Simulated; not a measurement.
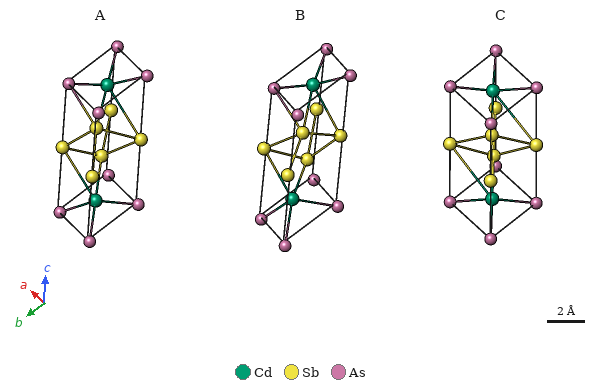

3 geometries from one relaxation of solid Cd2Sb3As (built on the Eu2H3Cl-164 type type), in shuffled order. The picture is a ball-and-stick view of the cell of the calculation, seen from a free direction.

Case: shaken.

Computed with DFT, PBEsol, plane waves, PAW. Settings: plane-wave cutoff 420 eV; k-point mesh 6 × 6 × 4; occupations fermi dirac; smearing width 0.05 eV; no spin polarisation; cell and atoms relaxed; force threshold 0.01 eV/Å; at most 120 steps.

> Order the frames from highest to lowest energy.

C, A, B. They are steps 0, 6, 20, at +1.046 eV per cell of the calculation, +0.250 eV per cell of the calculation relative to the last. The largest move relative to the cell is that of a Cd atom, 0.24 Å along [2 1 1]. By element the largest moves are Cd 0.24 Å, As 0.21 Å, Sb 0.18 Å. The volume changes by +1.2 %, with a 4.879 → 4.271 Å (−12.5 %), b 4.814 → 5.399 Å (+12.2 %), c 7.213 → 8.470 Å (+17.4 %), α 90.4° → 90.0°, β 90.4° → 101.3°, γ 121.3° → 129.2°. Near-neighbour distances that change, for instance: Cd–Sb 3.202 → 4.096 Å, As–Sb 3.525 → 2.909 Å, Cd–Sb 3.817 → 3.203 Å, Cd–Sb 3.137 → 3.679 Å. Among the angles between lasting bonds that change: Cd–Sb–Cd 105.8° → 129.6°, Sb–Cd–Sb 105.8° → 129.6°, As–Cd–As 111.6° → 134.9°. The space group (tolerance 0.01 Å) goes from P1 (No. 1) to Cm (No. 8). Over 18 accepted moves (20 points after the start) the energy falls by 1.046 eV per cell of the calculation. Largest force component: 0.14 eV/Å at the start, 0.0086 eV/Å at the end. The pressure goes from 0.52 to 0.01 GPa. At 2 points the geometry stayed and the basis and grid were re-selected for the new cell (energy shift of 54.1 meV per cell of the calculation at most each time).

Cost: the PBEsol relaxation behind this (6 atoms in its input) took 14 min (wall time) on 2 threads of Arm Neoverse V2, with a peak memory of 0.76 GiB. Command: `dft run input.yaml --threads 2 --pin off --max-ram 2211MiB --backend cpu --events-out ev --progress --plain --runs-dir out`. The host was shared with other jobs. The program was a development build.
